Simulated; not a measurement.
# Run report: CH6Si, molecular dynamics (part 1 of 3)

CH6Si, computed with RKS PBE0-D4/def2-SVP.

It belongs to a series of runs on one base structure; here: dynamics from the highest image of the converged band. Figures and captions count atoms from 1; the log counts them from 0 in places.

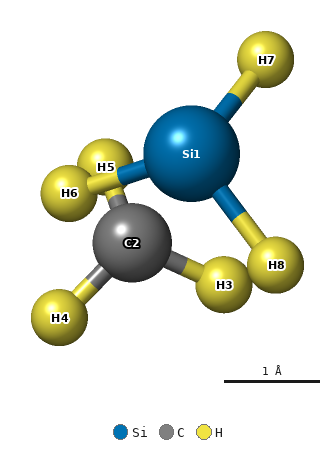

The structure as given in the input (ball-and-stick view, seen at a tilt; atoms are numbered from 1 in the order of the input). Bond lengths as drawn: C–H 1.10 Å and H–Si 1.50 to 1.52 Å.

Input file:
```yaml
crystal:
  periodic: [false, false, false]
  atoms:
    - { symbol: Si, position_ang: [0.268958, 0.013164, -0.455239] }
    - { symbol: C, position_ang: [0.999138, -0.003134, 1.669615] }
    - { symbol: H, position_ang: [0.066522, -0.319878, 2.148864] }
    - { symbol: H, position_ang: [1.803434, -0.698247, 1.948997] }
    - { symbol: H, position_ang: [1.263752, 1.022358, 1.953702] }
    - { symbol: H, position_ang: [1.598027, -0.037553, 0.279725] }
    - { symbol: H, position_ang: [-0.533509, 1.224999, -0.098673] }
    - { symbol: H, position_ang: [-0.56372, -1.201711, -0.184892] }
basis:
  gaussian: { orbitals: def2-SVP }
hamiltonian:
  xc: pbe0
  dispersion: d4
md:
  timestep: 0.5
  n_steps: 200
  ensemble: nve
  temperature: 300.0
  initial_velocities: maxwell_boltzmann
  seed: 3256
```

Hardware: 1 thread of Arm Neoverse V1, 24 GiB of memory available, shared host.

Launch command:
```bash
dft run input.yaml --threads 1 --pin off --max-ram 2048MiB --backend cpu --events-out ev --progress --plain --runs-dir out
```

Output:
```
Engine: dft, aarch64-unknown-linux-gnu
Functional definition: PBE0
  parameter a = 0.25
  parameter kappa = 0.804
  parameter beta = 0.06672455060314922
  exchange = (1 - a)*pbe_x(kappa = kappa, mu = beta*pi^2/3) + a*exact_x
  correlation = pbe_c(beta = beta)
670 factors; integrals over basis functions are off by at most 3.4e-4 eV
mean field evaluation 1: about -8996.7314 eV, gradient 4.1e1 eV
mean field evaluation 2: about -8990.1792 eV, gradient 5.8e1 eV
mean field evaluation 4: about -9001.2492 eV, gradient 2.6e0 eV
mean field evaluation 8: about -9001.2761 eV, gradient 8.3e-2 eV
mean field -9001.27614134 eV, -330.7907969100 hartree, gradient 1.6e-5 eV, S^2 0.000000; 0 other end points of the search recorded, 0 dependent functions left out
the calculation of the forces begins
reference -9001.27616524 eV, -330.7907977885 hartree; 13, 13 occupied and 49, 49 virtual orbitals, 670 factors
md step     0: t =     0.00 fs  T =   300.0 K  F+E_penalty+E_count = -9001.36225120 eV  E_kin = 0.232668 eV  conserved = -9001.12958320 eV  (23 SCF iters)
these checks for a lower state are left out or cut short: starts, cluster_reference, orbital_swaps, neighbouring_geometries, increment
670 factors; integrals over basis functions are off by at most 3.4e-4 eV
mean field evaluation 16: about -9001.2672 eV, gradient 7.7e-1 eV
mean field -9001.26788457 eV, -330.7904934796 hartree, gradient 1.4e-5 eV, S^2 0.000000; 0 other end points of the search recorded, 0 dependent functions left out
the calculation of the forces begins
reference -9001.26790844 eV, -330.7904943568 hartree; 13, 13 occupied and 49, 49 virtual orbitals, 670 factors
md step     1: t =     0.50 fs  T =   289.8 K  F+E_penalty+E_count = -9001.35418373 eV  E_kin = 0.224747 eV  conserved = -9001.12943654 eV  (22 SCF iters)
[... from here on the SCF iterations and repeated set-up lines of each step are left out, up to the last step ...]
md step     2: t =     1.00 fs  T =   262.7 K  F+E_penalty+E_count = -9001.33280778 eV  E_kin = 0.203728 eV  conserved = -9001.12907937 eV  (22 SCF iters)
md step     3: t =     1.50 fs  T =   225.7 K  F+E_penalty+E_count = -9001.30366047 eV  E_kin = 0.175030 eV  conserved = -9001.12863026 eV  (22 SCF iters)
md step     4: t =     2.00 fs  T =   187.6 K  F+E_penalty+E_count = -9001.27373676 eV  E_kin = 0.145505 eV  conserved = -9001.12823157 eV  (22 SCF iters)
md step     5: t =     2.50 fs  T =   156.4 K  F+E_penalty+E_count = -9001.24927008 eV  E_kin = 0.121270 eV  conserved = -9001.12800026 eV  (22 SCF iters)
md step     6: t =     3.00 fs  T =   136.6 K  F+E_penalty+E_count = -9001.23390412 eV  E_kin = 0.105918 eV  conserved = -9001.12798609 eV  (22 SCF iters)
md step     7: t =     3.50 fs  T =   128.6 K  F+E_penalty+E_count = -9001.22789870 eV  E_kin = 0.099739 eV  conserved = -9001.12815942 eV  (22 SCF iters)
md step     8: t =     4.00 fs  T =   129.1 K  F+E_penalty+E_count = -9001.22856496 eV  E_kin = 0.100130 eV  conserved = -9001.12843534 eV  (22 SCF iters)
md step     9: t =     4.50 fs  T =   132.6 K  F+E_penalty+E_count = -9001.23157902 eV  E_kin = 0.102865 eV  conserved = -9001.12871388 eV  (22 SCF iters)
md step    10: t =     5.00 fs  T =   133.7 K  F+E_penalty+E_count = -9001.23257295 eV  E_kin = 0.103664 eV  conserved = -9001.12890856 eV  (22 SCF iters)
md step    11: t =     5.50 fs  T =   128.4 K  F+E_penalty+E_count = -9001.22854202 eV  E_kin = 0.099585 eV  conserved = -9001.12895693 eV  (22 SCF iters)
md step    12: t =     6.00 fs  T =   116.1 K  F+E_penalty+E_count = -9001.21885368 eV  E_kin = 0.090025 eV  conserved = -9001.12882862 eV  (22 SCF iters)
md step    13: t =     6.50 fs  T =    99.5 K  F+E_penalty+E_count = -9001.20569091 eV  E_kin = 0.077145 eV  conserved = -9001.12854554 eV  (22 SCF iters)
md step    14: t =     7.00 fs  T =    84.4 K  F+E_penalty+E_count = -9001.19363024 eV  E_kin = 0.065428 eV  conserved = -9001.12820242 eV  (22 SCF iters)
md step    15: t =     7.50 fs  T =    77.6 K  F+E_penalty+E_count = -9001.18809873 eV  E_kin = 0.060146 eV  conserved = -9001.12795225 eV  (23 SCF iters)
md step    16: t =     8.00 fs  T =    83.9 K  F+E_penalty+E_count = -9001.19299745 eV  E_kin = 0.065062 eV  conserved = -9001.12793559 eV  (23 SCF iters)
md step    17: t =     8.50 fs  T =   103.7 K  F+E_penalty+E_count = -9001.20858675 eV  E_kin = 0.080400 eV  conserved = -9001.12818643 eV  (23 SCF iters)
md step    18: t =     9.00 fs  T =   132.0 K  F+E_penalty+E_count = -9001.23099479 eV  E_kin = 0.102396 eV  conserved = -9001.12859869 eV  (22 SCF iters)
md step    19: t =     9.50 fs  T =   161.0 K  F+E_penalty+E_count = -9001.25384148 eV  E_kin = 0.124859 eV  conserved = -9001.12898297 eV  (22 SCF iters)
md step    20: t =    10.00 fs  T =   183.0 K  F+E_penalty+E_count = -9001.27111438 eV  E_kin = 0.141941 eV  conserved = -9001.12917354 eV  (23 SCF iters)
md step    21: t =    10.50 fs  T =   194.2 K  F+E_penalty+E_count = -9001.27973091 eV  E_kin = 0.150629 eV  conserved = -9001.12910234 eV  (22 SCF iters)
md step    22: t =    11.00 fs  T =   195.8 K  F+E_penalty+E_count = -9001.28064303 eV  E_kin = 0.151832 eV  conserved = -9001.12881080 eV  (22 SCF iters)
md step    23: t =    11.50 fs  T =   193.2 K  F+E_penalty+E_count = -9001.27824329 eV  E_kin = 0.149824 eV  conserved = -9001.12841941 eV  (22 SCF iters)
md step    24: t =    12.00 fs  T =   194.0 K  F+E_penalty+E_count = -9001.27852596 eV  E_kin = 0.150451 eV  conserved = -9001.12807546 eV  (22 SCF iters)
md step    25: t =    12.50 fs  T =   204.9 K  F+E_penalty+E_count = -9001.28681072 eV  E_kin = 0.158915 eV  conserved = -9001.12789616 eV  (22 SCF iters)
md step    26: t =    13.00 fs  T =   229.5 K  F+E_penalty+E_count = -9001.30591620 eV  E_kin = 0.177992 eV  conserved = -9001.12792459 eV  (22 SCF iters)
md step    27: t =    13.50 fs  T =   267.3 K  F+E_penalty+E_count = -9001.33546092 eV  E_kin = 0.207340 eV  conserved = -9001.12812068 eV  (22 SCF iters)
md step    28: t =    14.00 fs  T =   314.7 K  F+E_penalty+E_count = -9001.37244158 eV  E_kin = 0.244051 eV  conserved = -9001.12839070 eV  (22 SCF iters)
md step    29: t =    14.50 fs  T =   366.2 K  F+E_penalty+E_count = -9001.41265612 eV  E_kin = 0.284022 eV  conserved = -9001.12863451 eV  (22 SCF iters)
md step    30: t =    15.00 fs  T =   417.1 K  F+E_penalty+E_count = -9001.45227709 eV  E_kin = 0.323499 eV  conserved = -9001.12877777 eV  (22 SCF iters)
md step    31: t =    15.50 fs  T =   464.6 K  F+E_penalty+E_count = -9001.48907036 eV  E_kin = 0.360292 eV  conserved = -9001.12877839 eV  (22 SCF iters)
md step    32: t =    16.00 fs  T =   508.7 K  F+E_penalty+E_count = -9001.52311659 eV  E_kin = 0.394495 eV  conserved = -9001.12862111 eV  (22 SCF iters, 3 dispersion substeps)
md step    33: t =    16.50 fs  T =   552.8 K  F+E_penalty+E_count = -9001.55708302 eV  E_kin = 0.428767 eV  conserved = -9001.12831594 eV  (22 SCF iters, 3 dispersion substeps)
md step    34: t =    17.00 fs  T =   603.6 K  F+E_penalty+E_count = -9001.59601587 eV  E_kin = 0.468099 eV  conserved = -9001.12791644 eV  (22 SCF iters, 3 dispersion substeps)
md step    35: t =    17.50 fs  T =   669.1 K  F+E_penalty+E_count = -9001.64645165 eV  E_kin = 0.518924 eV  conserved = -9001.12752790 eV  (22 SCF iters, 3 dispersion substeps)
md step    36: t =    18.00 fs  T =   757.5 K  F+E_penalty+E_count = -9001.71474846 eV  E_kin = 0.587462 eV  conserved = -9001.12728645 eV  (21 SCF iters, 3 dispersion substeps)
md step    37: t =    18.50 fs  T =   873.8 K  F+E_penalty+E_count = -9001.80500256 eV  E_kin = 0.677705 eV  conserved = -9001.12729788 eV  (21 SCF iters, 3 dispersion substeps)
md step    38: t =    19.00 fs  T =  1018.5 K  F+E_penalty+E_count = -9001.91746864 eV  E_kin = 0.789895 eV  conserved = -9001.12757395 eV  (21 SCF iters, 3 dispersion substeps)
md step    39: t =    19.50 fs  T =  1186.7 K  F+E_penalty+E_count = -9002.04841092 eV  E_kin = 0.920393 eV  conserved = -9001.12801823 eV  (21 SCF iters, 3 dispersion substeps)
md step    40: t =    20.00 fs  T =  1370.7 K  F+E_penalty+E_count = -9002.19156674 eV  E_kin = 1.063087 eV  conserved = -9001.12847929 eV  (21 SCF iters, 3 dispersion substeps)
md step    41: t =    20.50 fs  T =  1562.3 K  F+E_penalty+E_count = -9002.34044710 eV  E_kin = 1.211619 eV  conserved = -9001.12882804 eV  (21 SCF iters, 3 dispersion substeps)
md step    42: t =    21.00 fs  T =  1755.3 K  F+E_penalty+E_count = -9002.49032738 eV  E_kin = 1.361319 eV  conserved = -9001.12900805 eV  (23 SCF iters, 3 dispersion substeps)
md step    43: t =    21.50 fs  T =  1947.1 K  F+E_penalty+E_count = -9002.63913837 eV  E_kin = 1.510093 eV  conserved = -9001.12904559 eV  (21 SCF iters, 3 dispersion substeps)
md step    44: t =    22.00 fs  T =  2137.9 K  F+E_penalty+E_count = -9002.78708184 eV  E_kin = 1.658054 eV  conserved = -9001.12902772 eV  (21 SCF iters, 3 dispersion substeps)
md step    45: t =    22.50 fs  T =  2328.9 K  F+E_penalty+E_count = -9002.93528893 eV  E_kin = 1.806225 eV  conserved = -9001.12906414 eV  (21 SCF iters, 3 dispersion substeps)
md step    46: t =    23.00 fs  T =  2520.6 K  F+E_penalty+E_count = -9003.08411920 eV  E_kin = 1.954878 eV  conserved = -9001.12924153 eV  (21 SCF iters, 3 dispersion substeps)
md step    47: t =    23.50 fs  T =  2710.6 K  F+E_penalty+E_count = -9003.23180609 eV  E_kin = 2.102220 eV  conserved = -9001.12958628 eV  (21 SCF iters, 3 dispersion substeps)
md step    48: t =    24.00 fs  T =  2893.3 K  F+E_penalty+E_count = -9003.37400156 eV  E_kin = 2.243941 eV  conserved = -9001.13006020 eV  (21 SCF iters, 3 dispersion substeps)
md step    49: t =    24.50 fs  T =  3060.7 K  F+E_penalty+E_count = -9003.50431548 eV  E_kin = 2.373733 eV  conserved = -9001.13058277 eV  (21 SCF iters, 3 dispersion substeps)
md step    50: t =    25.00 fs  T =  3203.4 K  F+E_penalty+E_count = -9003.61551228 eV  E_kin = 2.484444 eV  conserved = -9001.13106813 eV  (21 SCF iters, 3 dispersion substeps)
md step    51: t =    25.50 fs  T =  3312.9 K  F+E_penalty+E_count = -9003.70082652 eV  E_kin = 2.569377 eV  conserved = -9001.13144982 eV  (21 SCF iters, 3 dispersion substeps)
md step    52: t =    26.00 fs  T =  3382.5 K  F+E_penalty+E_count = -9003.75500579 eV  E_kin = 2.623320 eV  conserved = -9001.13168622 eV  (21 SCF iters, 3 dispersion substeps)
md step    53: t =    26.50 fs  T =  3408.2 K  F+E_penalty+E_count = -9003.77500989 eV  E_kin = 2.643263 eV  conserved = -9001.13174662 eV  (21 SCF iters, 3 dispersion substeps)
md step    54: t =    27.00 fs  T =  3389.7 K  F+E_penalty+E_count = -9003.76049258 eV  E_kin = 2.628879 eV  conserved = -9001.13161326 eV  (20 SCF iters, 3 dispersion substeps)
md step    55: t =    27.50 fs  T =  3330.2 K  F+E_penalty+E_count = -9003.71405055 eV  E_kin = 2.582756 eV  conserved = -9001.13129447 eV  (21 SCF iters, 3 dispersion substeps)
md step    56: t =    28.00 fs  T =  3236.6 K  F+E_penalty+E_count = -9003.64104514 eV  E_kin = 2.510199 eV  conserved = -9001.13084584 eV  (20 SCF iters, 3 dispersion substeps)
md step    57: t =    28.50 fs  T =  3118.1 K  F+E_penalty+E_count = -9003.54868042 eV  E_kin = 2.418299 eV  conserved = -9001.13038165 eV  (21 SCF iters, 3 dispersion substeps)
md step    58: t =    29.00 fs  T =  2983.9 K  F+E_penalty+E_count = -9003.44423089 eV  E_kin = 2.314190 eV  conserved = -9001.13004060 eV  (21 SCF iters, 3 dispersion substeps)
md step    59: t =    29.50 fs  T =  2840.6 K  F+E_penalty+E_count = -9003.33295753 eV  E_kin = 2.203044 eV  conserved = -9001.12991370 eV  (21 SCF iters, 3 dispersion substeps)
md step    60: t =    30.00 fs  T =  2690.7 K  F+E_penalty+E_count = -9003.21678023 eV  E_kin = 2.086797 eV  conserved = -9001.12998320 eV  (20 SCF iters, 3 dispersion substeps)
md step    61: t =    30.50 fs  T =  2533.0 K  F+E_penalty+E_count = -9003.09459459 eV  E_kin = 1.964470 eV  conserved = -9001.13012416 eV  (22 SCF iters, 3 dispersion substeps)
md step    62: t =    31.00 fs  T =  2364.8 K  F+E_penalty+E_count = -9002.96419720 eV  E_kin = 1.834025 eV  conserved = -9001.13017248 eV  (22 SCF iters, 3 dispersion substeps)
md step    63: t =    31.50 fs  T =  2185.3 K  F+E_penalty+E_count = -9002.82480516 eV  E_kin = 1.694794 eV  conserved = -9001.13001113 eV  (22 SCF iters, 3 dispersion substeps)
md step    64: t =    32.00 fs  T =  1997.6 K  F+E_penalty+E_count = -9002.67886963 eV  E_kin = 1.549246 eV  conserved = -9001.12962360 eV  (22 SCF iters, 3 dispersion substeps)
md step    65: t =    32.50 fs  T =  1809.3 K  F+E_penalty+E_count = -9002.53235162 eV  E_kin = 1.403255 eV  conserved = -9001.12909703 eV  (22 SCF iters, 3 dispersion substeps)
md step    66: t =    33.00 fs  T =  1630.8 K  F+E_penalty+E_count = -9002.39340112 eV  E_kin = 1.264822 eV  conserved = -9001.12857962 eV  (22 SCF iters, 3 dispersion substeps)
md step    67: t =    33.50 fs  T =  1472.3 K  F+E_penalty+E_count = -9002.27009712 eV  E_kin = 1.141888 eV  conserved = -9001.12820928 eV  (23 SCF iters, 3 dispersion substeps)
md step    68: t =    34.00 fs  T =  1341.3 K  F+E_penalty+E_count = -9002.16832878 eV  E_kin = 1.040279 eV  conserved = -9001.12804992 eV  (23 SCF iters, 3 dispersion substeps)
md step    69: t =    34.50 fs  T =  1241.3 K  F+E_penalty+E_count = -9002.09077599 eV  E_kin = 0.962703 eV  conserved = -9001.12807316 eV  (23 SCF iters, 3 dispersion substeps)
md step    70: t =    35.00 fs  T =  1172.2 K  F+E_penalty+E_count = -9002.03727254 eV  E_kin = 0.909079 eV  conserved = -9001.12819343 eV  (23 SCF iters, 3 dispersion substeps)
md step    71: t =    35.50 fs  T =  1131.7 K  F+E_penalty+E_count = -9002.00605313 eV  E_kin = 0.877726 eV  conserved = -9001.12832759 eV  (22 SCF iters, 3 dispersion substeps)
md step    72: t =    36.00 fs  T =  1117.4 K  F+E_penalty+E_count = -9001.99505330 eV  E_kin = 0.866623 eV  conserved = -9001.12843064 eV  (22 SCF iters, 3 dispersion substeps)
md step    73: t =    36.50 fs  T =  1127.2 K  F+E_penalty+E_count = -9002.00270444 eV  E_kin = 0.874210 eV  conserved = -9001.12849493 eV  (22 SCF iters, 3 dispersion substeps)
md step    74: t =    37.00 fs  T =  1160.0 K  F+E_penalty+E_count = -9002.02816203 eV  E_kin = 0.899630 eV  conserved = -9001.12853207 eV  (22 SCF iters, 3 dispersion substeps)
md step    75: t =    37.50 fs  T =  1215.4 K  F+E_penalty+E_count = -9002.07120598 eV  E_kin = 0.942650 eV  conserved = -9001.12855556 eV  (22 SCF iters, 3 dispersion substeps)
md step    76: t =    38.00 fs  T =  1293.9 K  F+E_penalty+E_count = -9002.13204560 eV  E_kin = 1.003466 eV  conserved = -9001.12857939 eV  (22 SCF iters, 3 dispersion substeps)
md step    77: t =    38.50 fs  T =  1395.7 K  F+E_penalty+E_count = -9002.21106714 eV  E_kin = 1.082445 eV  conserved = -9001.12862172 eV  (22 SCF iters, 3 dispersion substeps)
md step    78: t =    39.00 fs  T =  1521.2 K  F+E_penalty+E_count = -9002.30847723 eV  E_kin = 1.179774 eV  conserved = -9001.12870369 eV  (21 SCF iters, 3 dispersion substeps)
md step    79: t =    39.50 fs  T =  1669.9 K  F+E_penalty+E_count = -9002.42390097 eV  E_kin = 1.295070 eV  conserved = -9001.12883075 eV  (21 SCF iters, 3 dispersion substeps)
md step    80: t =    40.00 fs  T =  1840.2 K  F+E_penalty+E_count = -9002.55616276 eV  E_kin = 1.427168 eV  conserved = -9001.12899448 eV  (21 SCF iters, 3 dispersion substeps)
md step    81: t =    40.50 fs  T =  2029.6 K  F+E_penalty+E_count = -9002.70325478 eV  E_kin = 1.574047 eV  conserved = -9001.12920748 eV  (21 SCF iters, 3 dispersion substeps)
md step    82: t =    41.00 fs  T =  2233.9 K  F+E_penalty+E_count = -9002.86204573 eV  E_kin = 1.732503 eV  conserved = -9001.12954308 eV  (21 SCF iters, 3 dispersion substeps)
md step    83: t =    41.50 fs  T =  2446.2 K  F+E_penalty+E_count = -9003.02729868 eV  E_kin = 1.897204 eV  conserved = -9001.13009469 eV  (21 SCF iters, 3 dispersion substeps)
md step    84: t =    42.00 fs  T =  2655.7 K  F+E_penalty+E_count = -9003.19055593 eV  E_kin = 2.059686 eV  conserved = -9001.13086996 eV  (21 SCF iters, 3 dispersion substeps)
md step    85: t =    42.50 fs  T =  2847.7 K  F+E_penalty+E_count = -9003.34030203 eV  E_kin = 2.208582 eV  conserved = -9001.13172016 eV  (21 SCF iters, 3 dispersion substeps)
md step    86: t =    43.00 fs  T =  3006.6 K  F+E_penalty+E_count = -9003.46418546 eV  E_kin = 2.331768 eV  conserved = -9001.13241788 eV  (20 SCF iters, 3 dispersion substeps)
md step    87: t =    43.50 fs  T =  3119.6 K  F+E_penalty+E_count = -9003.55220460 eV  E_kin = 2.419402 eV  conserved = -9001.13280291 eV  (21 SCF iters, 3 dispersion substeps)
md step    88: t =    44.00 fs  T =  3179.6 K  F+E_penalty+E_count = -9003.59885735 eV  E_kin = 2.465994 eV  conserved = -9001.13286311 eV  (22 SCF iters, 3 dispersion substeps)
md step    89: t =    44.50 fs  T =  3185.5 K  F+E_penalty+E_count = -9003.60326221 eV  E_kin = 2.470582 eV  conserved = -9001.13268020 eV  (22 SCF iters, 3 dispersion substeps)
```

Cost: the PBE0-D4/def2-SVP dynamics run behind this (8 atoms in its input) took 4.6 min of wall time on one thread of Arm Neoverse V1. The machine was shared with other jobs. The program was a development build.
